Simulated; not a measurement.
# Y6Be: one candidate of a structure search, part 2 of 4

The task: take a trial cell of Y6Be to zero force and stress.

DFT PBE, scalar-relativistic, plane waves, PAW.

### 3 Coarse relaxation

Input file input.yaml:

```yaml
crystal:
  lattice:
    - [5.20501264, 0.0, 0.0]
    - [0.0, 5.20501264, 0.0]
    - [0.0, 0.0, 5.20501264]
  atoms:
    - { symbol: "Y", position: [0.207, 0.5, 0.5] }
    - { symbol: "Y", position: [0.5, 0.207, 0.5] }
    - { symbol: "Y", position: [0.793, 0.5, 0.5] }
    - { symbol: "Y", position: [0.5, 0.793, 0.5] }
    - { symbol: "Y", position: [0.5, 0.5, 0.207] }
    - { symbol: "Y", position: [0.5, 0.5, 0.793] }
    - { symbol: Be, position: [0.0, 0.0, 0.0] }
basis:
  ecutwfc: 420
kpoints:
  mp_grid: { grid: [4, 4, 4] }
hamiltonian:
  xc: pbe
scf:
  occupations: { method: gaussian, width: 0.1 }
  lower_state_search: "off"
output:
  forces: true
  stress: true
  eigenvalues: true
relax:
  adjacent_minimum: "off"
  f_tol: 0.04
  max_steps: 70
  cell: { stress_tol: 0.4 }
```

Launch:

```console
dft run input.yaml --threads 1 --pin off --max-ram 2048MiB --backend cpu --events-out ev --progress --plain --runs-dir out
```

Output:

```text
Warning: RAYON_NUM_THREADS=1 ignored (pool sized by the plan → 1); use --threads N
Engine: dft, x86_64-unknown-linux-gnu
Pseudopotentials: kind: paw
Pseudopotential: Y, paw, valence charge 11, recommended cutoff 420 eV (normal), Y.paw
Pseudopotential: Be, paw, valence charge 2, recommended cutoff 420 eV (normal), Be.paw
Functional definition: PBE
  parameter kappa = 0.804
  parameter beta = 0.06672455060314922
  exchange = pbe_x(kappa = kappa, mu = beta*pi^2/3)
  correlation = pbe_c(beta = beta)
Crystal: 7 atoms, lattice volume = 141.015 Å³
Basis set: ecut = 420 eV, 2777 PW (Γ), exchange–correlation on 72×72×72 points (8 copies of the dense FFT grid, shifted against one another)
Bands: 41, of which v1, the nominal top of the filled ones, is band 34 counted from 1 (33 counted from 0)
Symmetry: 48 space group operations
Space group: Pm-3m (ITA 221), of the structure as read, at distance tolerance 5.2e-5 Å
k-points: 10 of 64
Non-local potential: Y, projectors of the file, l = 0: 3, l = 1: 2, l = 2: 2, l = 3: 1
Non-local potential: Be, projectors of the file, l = 0: 2, l = 1: 2, l = 2: 1
PAW form: soft (Blöchl's): semilocal exchange-correlation on the pseudo side does not see the compensation charge
PAW one-centre angular grid: Y, 590 points (default); XC on 64 Gauss nodes
PAW one-centre angular grid: Be, 110 points (default); XC on 64 Gauss nodes
Initial density: superposition of atomic densities (neutral atoms: chi_scale 0, normalization atom), corrected by the library's trained network
Initial wavefunctions: pseudopotential atomic-orbital guess
Functional: x = pbe(κ = 0.804, μ = 0.2195149727645171), c = pbe(β = 0.06672455060314922)
SCF iter   1: F=—  HF=-23135.939065 eV  |F-HF|=—  |Δ(HF+E_count)|=         —  Δρ=6.54e-2  dr2=1.17e1  ethr=1.77e-3  ⟨swp⟩=8.2  Hψ=1967  notcnv=0
preconditioner: auto → Kerker (q_TF=auto, 2.416 Å⁻¹)  [metal: Δε(μ)=0.069 eV  Ē_g=3.616 eV  σ=0.100 eV  W_gap=0.38  n_scr=32 (ndim 8)  ℏωp=14.0 eV  f_vac=0.000  D(μ)=9.62/eV (n_scr^D=92)]
SCF iter   2: F=—  HF=-23134.027915 eV  |F-HF|=—  |Δ(HF+E_count)|=    1.91e0  Δρ=3.49e-2  dr2=2.35e0  ethr=1.77e-3  ⟨swp⟩=3.3  Hψ=880  notcnv=0  defer=15
SCF iter   3: F=—  HF=-23133.529888 eV  |F-HF|=—  |Δ(HF+E_count)|=   4.98e-1  Δρ=5.99e-3  dr2=4.62e-2  ethr=1.77e-3  ⟨swp⟩=2.9  Hψ=726  notcnv=0  defer=15
SCF iter   4: F=—  HF=-23133.528986 eV  |F-HF|=—  |Δ(HF+E_count)|=   9.03e-4  Δρ=1.19e-3  dr2=2.33e-3  ethr=6.79e-5  ⟨swp⟩=2.7  Hψ=752  notcnv=0  defer=8
SCF iter   5: F=—  HF=-23133.529316 eV  |F-HF|=—  |Δ(HF+E_count)|=   3.30e-4  Δρ=2.80e-4  dr2=1.31e-4  ethr=3.43e-6  ⟨swp⟩=2.5  Hψ=651  notcnv=0  defer=8
SCF iter   6: F=—  HF=-23133.529346 eV  |F-HF|=—  |Δ(HF+E_count)|=   3.06e-5  Δρ=4.65e-5  dr2=3.16e-6  ethr=1.93e-7  ⟨swp⟩=2.1  Hψ=525  notcnv=0  defer=8
SCF iter   7: F=—  HF=-23133.528972 eV  |F-HF|=—  |Δ(HF+E_count)|=   3.74e-4  Δρ=1.24e-5  dr2=2.77e-7  ethr=4.65e-9  ⟨swp⟩=2.1  Hψ=732  notcnv=0  defer=8
SCF iter   8: F=-23133.528972 eV  HF=-23133.528972 eV  |F-HF|=5.16e-9  |Δ(HF+E_count)|=   6.98e-9  Δρ=3.43e-6  dr2=3.04e-8  ethr=1.47e-10  ⟨swp⟩=10.4  Hψ=1722  notcnv=0
SCF 1 converged in 8 iterations: F = -23133.528972 eV  dr2 = 3.04e-8
relax step   1: F+E_penalty+E_count = -23133.52897186 eV  Δ(F+E_penalty+E_count) = +0.000e0 eV  max|allowed force component| = 1.750e1 eV/Å  Δτ_max = 0.0000 Å  P = +109.429 GPa  Ω = 141.015 Å³  (8 SCF iters, dr2 threshold 1.00e-7 eV, accepted)
Crystal: 7 atoms, lattice volume = 162.648 Å³
Basis set: ecut = 420 eV, 3191 PW (Γ), exchange–correlation on 72×72×72 points (8 copies of the dense FFT grid, shifted against one another)
Initial density: handed on by an earlier stage of this run
Initial wavefunctions: those handed on with the density
SCF iter   1: F=—  HF=-23152.305958 eV  |F-HF|=—  |Δ(HF+E_count)|=         —  Δρ=4.60e-2  dr2=1.77e1  ethr=3.10e-3  ⟨swp⟩=6.7  Hψ=1509  notcnv=0
preconditioner: auto → Kerker (q_TF=auto, 2.359 Å⁻¹)  [metal: Δε(μ)=0.032 eV  Ē_g=2.874 eV  σ=0.100 eV  W_gap=0.18  n_scr=32 (ndim 8)  ℏωp=13.0 eV  f_vac=0.000  D(μ)=7.33/eV (n_scr^D=80)]
SCF iter   2: F=—  HF=-23149.620543 eV  |F-HF|=—  |Δ(HF+E_count)|=    2.69e0  Δρ=2.54e-2  dr2=5.00e0  ethr=3.10e-3  ⟨swp⟩=2.9  Hψ=826  notcnv=0  defer=9
SCF iter   3: F=—  HF=-23148.521610 eV  |F-HF|=—  |Δ(HF+E_count)|=    1.10e0  Δρ=4.14e-3  dr2=5.70e-2  ethr=3.10e-3  ⟨swp⟩=3.5  Hψ=847  notcnv=0  defer=7
SCF iter   4: F=—  HF=-23148.515892 eV  |F-HF|=—  |Δ(HF+E_count)|=   5.72e-3  Δρ=1.41e-3  dr2=5.63e-3  ethr=8.38e-5  ⟨swp⟩=2.2  Hψ=578  notcnv=0  defer=6
SCF iter   5: F=—  HF=-23148.515617 eV  |F-HF|=—  |Δ(HF+E_count)|=   2.75e-4  Δρ=3.99e-4  dr2=5.44e-4  ethr=8.28e-6  ⟨swp⟩=2.0  Hψ=469  notcnv=0  defer=6
SCF iter   6: F=—  HF=-23148.515559 eV  |F-HF|=—  |Δ(HF+E_count)|=   5.78e-5  Δρ=1.11e-4  dr2=2.48e-5  ethr=8.00e-7  ⟨swp⟩=2.0  Hψ=505  notcnv=0  defer=6
SCF iter   7: F=—  HF=-23148.515567 eV  |F-HF|=—  |Δ(HF+E_count)|=   8.00e-6  Δρ=3.16e-5  dr2=2.04e-6  ethr=3.64e-8  ⟨swp⟩=2.2  Hψ=635  notcnv=0  defer=6
SCF iter   8: F=-23148.515568 eV  HF=-23148.515568 eV  |F-HF|=1.21e-9  |Δ(HF+E_count)|=   6.59e-7  Δρ=8.10e-6  dr2=1.32e-7  ethr=1.03e-9  ⟨swp⟩=9.6  Hψ=1777  notcnv=0
SCF 2 converged in 8 iterations: F = -23148.515568 eV  dr2 = 1.32e-7
relax step   2: F+E_penalty+E_count = -23148.51556791 eV  Δ(F+E_penalty+E_count) = -1.499e1 eV  max|allowed force component| = 4.064e-1 eV/Å  Δτ_max = 0.0866 Å  P = +57.510 GPa  Ω = 162.648 Å³  energy of the carried Pulay correction = -2.094e-3 eV  (8 SCF iters, dr2 threshold 7.00e-7 eV, accepted)
Crystal: 7 atoms, lattice volume = 186.473 Å³
Basis set: ecut = 420 eV, 3743 PW (Γ), exchange–correlation on 72×72×72 points (8 copies of the dense FFT grid, shifted against one another)
SCF iter   1: F=—  HF=-23156.186473 eV  |F-HF|=—  |Δ(HF+E_count)|=         —  Δρ=2.35e-2  dr2=6.12e0  ethr=3.10e-3  ⟨swp⟩=7.3  Hψ=1440  notcnv=0
preconditioner: auto → Kerker (q_TF=auto, 2.306 Å⁻¹)  [metal: Δε(μ)=0.027 eV  Ē_g=2.506 eV  σ=0.100 eV  W_gap=0.15  n_scr=32 (ndim 8)  ℏωp=12.2 eV  f_vac=0.000  D(μ)=10.48/eV (n_scr^D=92)]
SCF iter   2: F=—  HF=-23155.385300 eV  |F-HF|=—  |Δ(HF+E_count)|=   8.01e-1  Δρ=1.24e-2  dr2=1.73e0  ethr=3.10e-3  ⟨swp⟩=2.1  Hψ=556  notcnv=0  defer=5
SCF iter   3: F=—  HF=-23155.090103 eV  |F-HF|=—  |Δ(HF+E_count)|=   2.95e-1  Δρ=2.71e-3  dr2=2.12e-2  ethr=2.54e-3  ⟨swp⟩=2.2  Hψ=553  notcnv=0  defer=5
SCF iter   4: F=—  HF=-23155.091319 eV  |F-HF|=—  |Δ(HF+E_count)|=   1.22e-3  Δρ=1.09e-3  dr2=9.23e-3  ethr=3.12e-5  ⟨swp⟩=2.5  Hψ=625  notcnv=0  defer=4
SCF iter   5: F=—  HF=-23155.090397 eV  |F-HF|=—  |Δ(HF+E_count)|=   9.22e-4  Δρ=3.31e-4  dr2=5.89e-4  ethr=1.36e-5  ⟨swp⟩=2.0  Hψ=492  notcnv=0  defer=4
SCF iter   6: F=—  HF=-23155.090438 eV  |F-HF|=—  |Δ(HF+E_count)|=   4.10e-5  Δρ=1.02e-4  dr2=2.79e-5  ethr=8.66e-7  ⟨swp⟩=2.0  Hψ=497  notcnv=0  defer=4
SCF iter   7: F=—  HF=-23155.090452 eV  |F-HF|=—  |Δ(HF+E_count)|=   1.50e-5  Δρ=3.11e-5  dr2=2.80e-6  ethr=4.10e-8  ⟨swp⟩=2.0  Hψ=510  notcnv=0  defer=4
SCF iter   8: F=-23155.090454 eV  HF=-23155.090454 eV  |F-HF|=2.14e-8  |Δ(HF+E_count)|=   1.59e-6  Δρ=7.35e-6  dr2=1.63e-7  ethr=1.03e-9  ⟨swp⟩=9.9  Hψ=1662  notcnv=0
SCF 3 converged in 8 iterations: F = -23155.090454 eV  dr2 = 1.63e-7
relax step   3: F+E_penalty+E_count = -23155.09045405 eV  Δ(F+E_penalty+E_count) = -6.575e0 eV  max|allowed force component| = 1.771e0 eV/Å  Δτ_max = 0.0106 Å  P = +34.494 GPa  Ω = 186.473 Å³  energy of the carried Pulay correction = -4.082e-3 eV  (8 SCF iters, dr2 threshold 7.00e-7 eV, accepted)
[... from here on, the SCF cycles and remarks between the steps are left out ...]
relax step   4: F+E_penalty+E_count = -23159.69218264 eV  Δ(F+E_penalty+E_count) = -4.602e0 eV  max|allowed force component| = 1.195e0 eV/Å  Δτ_max = 0.0084 Å  P = +22.749 GPa  Ω = 212.441 Å³  energy of the carried Pulay correction = -5.951e-3 eV  (9 SCF iters, dr2 threshold 7.00e-7 eV, accepted)
relax step   5: F+E_penalty+E_count = -23163.10344316 eV  Δ(F+E_penalty+E_count) = -3.411e0 eV  max|allowed force component| = 9.937e-1 eV/Å  Δτ_max = 0.0041 Å  P = +14.976 GPa  Ω = 241.469 Å³  energy of the carried Pulay correction = -7.749e-3 eV  (8 SCF iters, dr2 threshold 7.00e-7 eV, accepted)
relax step   6: F+E_penalty+E_count = -23165.39528938 eV  Δ(F+E_penalty+E_count) = -2.292e0 eV  max|allowed force component| = 3.834e-1 eV/Å  Δτ_max = 0.0095 Å  P = +8.706 GPa  Ω = 272.203 Å³  energy of the carried Pulay correction = -9.390e-3 eV  (8 SCF iters, dr2 threshold 7.00e-7 eV, accepted)
relax step   7: F+E_penalty+E_count = -23166.67743367 eV  Δ(F+E_penalty+E_count) = -1.282e0 eV  max|allowed force component| = 1.529e-1 eV/Å  Δτ_max = 0.0079 Å  P = +3.918 GPa  Ω = 305.447 Å³  energy of the carried Pulay correction = -1.093e-2 eV  (7 SCF iters, dr2 threshold 7.00e-7 eV, accepted)
relax step   8: F+E_penalty+E_count = -23167.18142766 eV  Δ(F+E_penalty+E_count) = -5.040e-1 eV  max|allowed force component| = 6.292e-2 eV/Å  Δτ_max = 0.0181 Å  P = +0.399 GPa  Ω = 341.921 Å³  energy of the carried Pulay correction = -1.238e-2 eV  (7 SCF iters, dr2 threshold 7.00e-7 eV, accepted)
relax step   9: F+E_penalty+E_count = -23167.18827884 eV  Δ(F+E_penalty+E_count) = -6.851e-3 eV  max|allowed force component| = 3.823e-2 eV/Å  Δτ_max = 0.0037 Å  P = -0.042 GPa  Ω = 346.946 Å³  energy of the carried Pulay correction = -1.257e-2 eV  (6 SCF iters, dr2 threshold 2.47e-7 eV, accepted)
relax step  10: F+E_penalty+E_count = -23168.39802051 eV  Δ(F+E_penalty+E_count) = -1.210e0 eV  max|allowed force component| = 2.835e-2 eV/Å  Δτ_max = 0.0000 Å  P = +3.523 GPa  Ω = 346.946 Å³  stress off target by 3.52e0 GPa  SCF on the basis re-selected at this cell (its energy is not comparable with the rows above)  (8 SCF iters)
relax step  11: F+E_penalty+E_count = -23169.08322439 eV  Δ(F+E_penalty+E_count) = -6.852e-1 eV  max|allowed force component| = 8.274e-2 eV/Å  Δτ_max = 0.0197 Å  P = +2.223 GPa  Ω = 385.905 Å³  energy of the carried Pulay correction = -6.035e-4 eV  (8 SCF iters, dr2 threshold 7.00e-7 eV, accepted)
relax step  12: F+E_penalty+E_count = -23169.57567804 eV  Δ(F+E_penalty+E_count) = -4.925e-1 eV  max|allowed force component| = 7.309e-2 eV/Å  Δτ_max = 0.0380 Å  P = +1.510 GPa  Ω = 428.786 Å³  energy of the carried Pulay correction = -1.287e-3 eV  (8 SCF iters, dr2 threshold 7.00e-7 eV, accepted)
relax step  13: F+E_penalty+E_count = -23169.89175037 eV  Δ(F+E_penalty+E_count) = -3.161e-1 eV  max|allowed force component| = 1.146e-1 eV/Å  Δτ_max = 0.0207 Å  P = +0.782 GPa  Ω = 473.574 Å³  energy of the carried Pulay correction = -2.011e-3 eV  (7 SCF iters, dr2 threshold 7.00e-7 eV, accepted)
relax step  14: F+E_penalty+E_count = -23170.07170513 eV  Δ(F+E_penalty+E_count) = -1.800e-1 eV  max|allowed force component| = 2.720e-1 eV/Å  Δτ_max = 0.0541 Å  P = +0.664 GPa  Ω = 522.611 Å³  energy of the carried Pulay correction = -2.805e-3 eV  (7 SCF iters, dr2 threshold 7.00e-7 eV, accepted)
relax step  15: F+E_penalty+E_count = -23170.15592709 eV  Δ(F+E_penalty+E_count) = -8.422e-2 eV  max|allowed force component| = 6.343e-2 eV/Å  Δτ_max = 0.0104 Å  P = -0.030 GPa  Ω = 573.390 Å³  energy of the carried Pulay correction = -3.621e-3 eV  (9 SCF iters, dr2 threshold 7.00e-7 eV, accepted)
relax step  16: F+E_penalty+E_count = -23170.15749544 eV  Δ(F+E_penalty+E_count) = -1.568e-3 eV  max|allowed force component| = 4.676e-3 eV/Å  Δτ_max = 0.0063 Å  P = -0.004 GPa  Ω = 577.348 Å³  energy of the carried Pulay correction = -3.684e-3 eV  (6 SCF iters, dr2 threshold 2.51e-7 eV, accepted)
Basis set: ecut = 420 eV, 11123 PW (Γ), exchange–correlation on 120×120×120 points (8 copies of the dense FFT grid, shifted against one another)
iter 1 solved again at ethr=1.01e-5 eV; its pass at ethr=3.10e-3 eV (dr2=6.89e-3 eV) is discarded
SCF iter   1: F=—  HF=-23170.200246 eV  |F-HF|=—  |Δ(HF+E_count)|=         —  Δρ=4.07e-4  dr2=2.43e-4  ethr=1.01e-5  ⟨swp⟩=4.0  Hψ=2691  notcnv=0
preconditioner: auto → LDOS  [metal: Δε(μ)=0.003 eV  Ē_g=1.390 eV  σ=0.100 eV  W_gap=0.01  n_scr=80 (ndim 8)  ℏωp=6.9 eV  f_vac=0.292  D(μ)=28.52/eV (n_scr^D=250)  β→1.0]
SCF iter   2: F=—  HF=-23170.200947 eV  |F-HF|=—  |Δ(HF+E_count)|=   7.01e-4  Δρ=8.88e-5  dr2=3.61e-5  ethr=3.57e-7  ⟨swp⟩=2.2  Hψ=763  notcnv=0
SCF iter   3: F=—  HF=-23170.200927 eV  |F-HF|=—  |Δ(HF+E_count)|=   1.94e-5  Δρ=1.42e-5  dr2=6.73e-7  ethr=5.30e-8  ⟨swp⟩=2.0  Hψ=756  notcnv=0
SCF iter   4: F=—  HF=-23170.200756 eV  |F-HF|=—  |Δ(HF+E_count)|=   1.71e-4  Δρ=5.50e-6  dr2=1.85e-7  ethr=9.90e-10  ⟨swp⟩=3.1  Hψ=759  notcnv=0
SCF iter   5: F=—  HF=-23170.200756 eV  |F-HF|=—  |Δ(HF+E_count)|=   1.58e-7  Δρ=3.41e-6  dr2=6.26e-8  ethr=2.72e-10  ⟨swp⟩=2.0  Hψ=699  notcnv=0
SCF iter   6: F=—  HF=-23170.200756 eV  |F-HF|=—  |Δ(HF+E_count)|=   4.14e-8  Δρ=1.30e-6  dr2=6.63e-9  ethr=9.21e-11  ⟨swp⟩=2.1  Hψ=698  notcnv=0
SCF iter   7: F=-23170.200756 eV  HF=-23170.200756 eV  |F-HF|=1.58e-9  |Δ(HF+E_count)|=   1.49e-8  Δρ=4.13e-7  dr2=5.98e-10  ethr=6.59e-12  ⟨swp⟩=7.9  Hψ=1499  notcnv=0
SCF 17 converged in 7 iterations: F = -23170.200756 eV  dr2 = 5.98e-10
relax step  17: F+E_penalty+E_count = -23170.20075650 eV  Δ(F+E_penalty+E_count) = -4.326e-2 eV  max|allowed force component| = 3.729e-3 eV/Å  Δτ_max = 0.0000 Å  P = +0.126 GPa  Ω = 577.348 Å³  stress off target by 1.26e-1 GPa  SCF on the basis re-selected at this cell (its energy is not comparable with the rows above)  (7 SCF iters)
basis re-selected at this cell: Δ(F+E_penalty+E_count) = -4.326e-2 eV, ΔP = +0.130 GPa vs the last step (what re-selecting the basis moved, of the pressure what is left beyond the Pulay correction that the steps carried, after the strain that the cell walked since its last selection, with what the two solves' SCF thresholds leave and, on support functions, any second-order correction that the steps lacked; it is no measure of the basis error at this ecutwfc). The dense FFT grid was sized anew with the basis: this SCF ran on 60×60×60 points, the steps before it on 48×48×48, so part of this shift can come from that change (see relax.cell in the input reference). This SCF's stress stands 1.26e-1 GPa from its target on what of the cell is left free (relax.cell.stress_tol is 4.00e-1 GPa) and its largest allowed force component is 3.73e-3 eV/Å (relax.f_tol is 4.00e-2 eV/Å): within both
SCF converged after 7 iterations
Free energy (F): -23170.200756 eV
Harris-Foulkes:  -23170.200756 eV  (|F-HF|=1.58e-9)
Internal energy: -23170.058227 eV  (E = F + TS)
E sigma→0 (E₀):  -23170.129492 eV
Entropy (-TS):   -0.142529 eV (-20.361 meV/atom)
Fermi energy:    1.567319 eV
--- Per-component energies (eV) ---
  E_band       = -1263.536582
  E_kinetic    = 1833.267590
  E_local      = -8655.908336  (includes V_loc(G=0)·N_el)
  E_nonlocal   = 313.516744
  E_hartree    = 3380.546561
  E_xc         = -1043.100490
  E_vxc        = -1192.961549  (∫ρ·V_xc dr)
  E_paw        = -17012.791128  (= ΣΔE_a)
  E_vpaw       = -322.544617  (= ΣTr[D̂ρ^β])
  E_aug_tail   = 0.000018  (compensation charges beyond the density's cutoff)
  E_ewald      = -1985.589185
  E_smearing   = -0.142529  (= −TS)
  E_closure    = -0.000000  (closes the sum)
  Σ components = -23170.200756   (vs F -23170.200756, Δ=0.00e0)
--- Forces (eV/Å), atoms counted from 1 ---
  atom   1  Y      0.00372877     0.00000000     0.00000000
  atom   2  Y      0.00000000     0.00372877     0.00000000
  atom   3  Y     -0.00372877    -0.00000000    -0.00000000
  atom   4  Y     -0.00000000    -0.00372877    -0.00000000
  atom   5  Y      0.00000000    -0.00000000     0.00372877
  atom   6  Y     -0.00000000     0.00000000    -0.00372877
  atom   7  Be    -0.00000000    -0.00000000    -0.00000000
  max |Σ_I F_I| component: 1.07e-17 eV/Å
--- Stress (GPa, compression-positive) ---
        0.125805       0.000000       0.000000
        0.000000       0.125805       0.000000
        0.000000       0.000000       0.125805
  P = ⅓ Tr σ = 0.1258 GPa (1.258 kbar)
--- Band table (eV; the first three rows and the last of 10) ---
  k-point 0: bands = ["-41.6017", "-41.5372", "-41.5372", "-41.5372", "-41.5182", "-41.5182", "-21.8923", "-21.7439", "-21.7439", "-21.7439", "-21.7395", "-21.7395", "-21.7395", "-21.5584", "-21.5584", "-21.5584", "-21.4143", "-21.4143", "-21.4143", "-21.3998", "-21.3998", "-21.3172", "-21.3172", "-21.3172", "-1.6369", "-0.5662", "0.6378", "0.7840", "0.7840", "0.7840", "0.8067", "0.8067", "1.5347", "1.6251", "1.6251", "1.6251", "1.8349", "1.8349", "1.8349", "2.1497", "2.1497"]
  k-point 1: bands = ["-41.6004", "-41.5419", "-41.5372", "-41.5372", "-41.5182", "-41.5148", "-21.8783", "-21.7571", "-21.7478", "-21.7478", "-21.7439", "-21.7366", "-21.7366", "-21.5584", "-21.5552", "-21.5552", "-21.4175", "-21.4175", "-21.4143", "-21.4020", "-21.3998", "-21.3163", "-21.3163", "-21.3115", "-1.5245", "-0.5903", "0.1870", "0.6632", "0.8035", "0.8035", "0.8458", "1.3273", "1.4780", "1.5662", "1.5662", "1.6717", "1.8173", "1.9306", "1.9306", "2.1854", "2.1941"]
  k-point 2: bands = ["-41.5991", "-41.5459", "-41.5372", "-41.5372", "-41.5182", "-41.5122", "-21.8587", "-21.7803", "-21.7503", "-21.7503", "-21.7439", "-21.7351", "-21.7351", "-21.5584", "-21.5519", "-21.5519", "-21.4208", "-21.4208", "-21.4143", "-21.4039", "-21.3998", "-21.3153", "-21.3153", "-21.3062", "-1.3676", "-0.6735", "-0.0723", "0.6891", "0.8247", "0.8247", "0.8884", "1.4413", "1.5126", "1.5126", "1.5442", "1.6984", "1.7431", "2.1835", "2.1835", "2.1851", "2.1851"]
  k-point 9: bands = ["-41.5931", "-41.5459", "-41.5459", "-41.5459", "-41.5094", "-41.5094", "-21.7732", "-21.7732", "-21.7732", "-21.7724", "-21.7563", "-21.7563", "-21.7563", "-21.5455", "-21.5455", "-21.5455", "-21.4276", "-21.4276", "-21.4276", "-21.3983", "-21.3983", "-21.3983", "-21.2689", "-21.2689", "-0.6145", "-0.5872", "-0.1160", "-0.1160", "-0.1160", "1.0261", "1.3222", "1.3901", "1.3901", "1.3901", "1.7880", "1.7880", "1.7880", "1.9818", "1.9818", "2.2978", "2.2978"]
--- Relaxed structure (15 steps of the walk, 15 accepted, 2 SCFs on fresh bases) ---
  F+E_penalty+E_count = -23170.20075650 eV   max|allowed force component| = 3.729e-3 eV/Å   (the final SCF, on the basis selected at the relaxed cell)
  cell:  # Å, volume = 577.3482 Å³
    - [8.326821619917682, 3.916057553587381e-33, -8.538289420116743e-33]
    - [-2.3111159332646827e-33, 8.326821619917682, 6.419766481290785e-35]
    - [-7.511126783110218e-33, 5.777789833161708e-34, 8.326821619917684]
  atoms:
    - { symbol: Y, position: [0.219513222589669, 0.5, 0.5] }
    - { symbol: Y, position: [0.5, 0.219513222589669, 0.5] }
    - { symbol: Y, position: [0.780486777410331, 0.5, 0.5] }
    - { symbol: Y, position: [0.5, 0.780486777410331, 0.5] }
    - { symbol: Y, position: [0.5, 0.5, 0.219513222589669] }
    - { symbol: Y, position: [0.5, 0.5, 0.780486777410331] }
    - { symbol: Be, position: [1.404534603213781e-18, 1.5711743019001633e-18, 1.7140083293456316e-18] }
```

Run time: 2.4 min. Hardware: 1 thread of Intel Xeon Platinum 8259CL at 2.50GHz (Skylake/Cascade Lake), shared host; peak memory 0.77 GiB.

Step by step:

```csv
step,energy from step 1 (eV/cell),largest force component (eV/Å),pressure (GPa),volume (Å³)
1,0.0000,17.5003,109.43,141.02
2,-14.9866,0.4064,57.51,162.65
3,-21.5615,1.7710,34.49,186.47
4,-26.1632,1.1949,22.75,212.44
5,-29.5745,0.9937,14.98,241.47
6,-31.8663,0.3834,8.71,272.20
7,-33.1485,0.1529,3.92,305.45
8,-33.6525,0.0629,0.40,341.92
9,-33.6593,0.0382,-0.04,346.95
10,-34.8690,0.0283,3.52,346.95
11,-35.5543,0.0827,2.22,385.90
12,-36.0467,0.0731,1.51,428.79
13,-36.3628,0.1146,0.78,473.57
14,-36.5427,0.2720,0.66,522.61
15,-36.6270,0.0634,-0.03,573.39
16,-36.6285,0.0047,0.00,577.35
17,-36.6718,0.0037,0.13,577.35
```

Step 1 is the start. Steps 10, 17 each repeat the geometry before them on a plane-wave basis chosen anew, so the energy can jump there without any move.

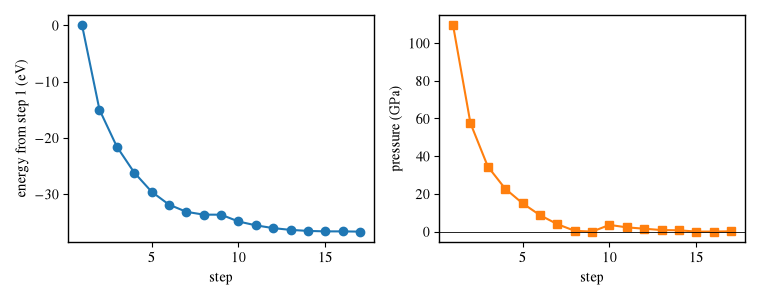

Energy and pressure along the relaxation.

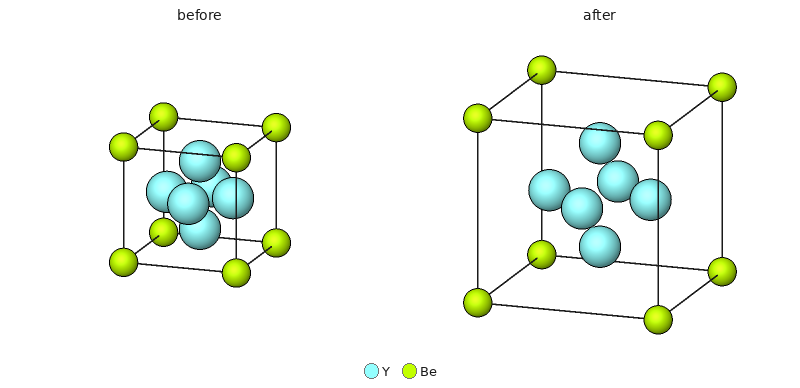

The structure before (left) and after (right) the relaxation, drawn at the same scale.

|  | before | after | change |
| --- | --- | --- | --- |
| a (Å) | 5.205 | 8.327 | +60.0 % |
| b (Å) | 5.205 | 8.327 | +60.0 % |
| c (Å) | 5.205 | 8.327 | +60.0 % |
| volume (Å³/atom) | 20.15 | 82.48 | +309.4 % |
| shortest distance (Å) | 2.155 | 3.303 | +53.3 % |
| space group (0.01 Å) | Pm-3m | Pm-3m | same |

Forces and stress were held to the start's 48 operations: a distortion of lower symmetry was not tested.

(Continued in part 3 of 4.)
